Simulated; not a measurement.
# STM images of Pd(211)

Constant-current images of Pd(211), simulated with LDA, 22 × 10 k-points in the plane, at a sample bias of −0.3 V and +0.3 V. Heights count from the topmost atom.

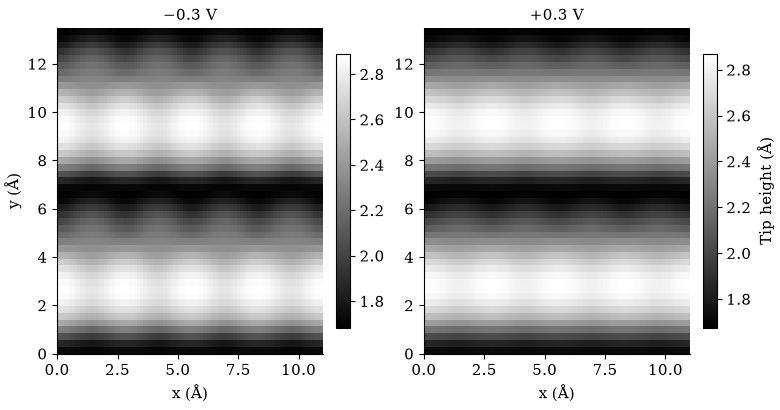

At −0.3 V, where electrons tunnel out of filled states of the sample, the tip stands highest over a Pd atom of the outermost layer, and its height varies by 1.20 Å. At +0.3 V, where electrons tunnel into empty states of the sample, the tip stands highest along rows of Pd atoms, the edges of this face's steps, and its height varies by 1.19 Å. The images rest on the density of states at the tip's centre (Tersoff–Hamann), without a real tip's shape or forces.

Run time: 2.8 min on 4 threads of Intel Xeon Platinum 8488C (Sapphire Rapids), shared host (SCF and DOS, LDA, Pd, 12 atoms, k-mesh 22×10×1, cutoff 420 eV).
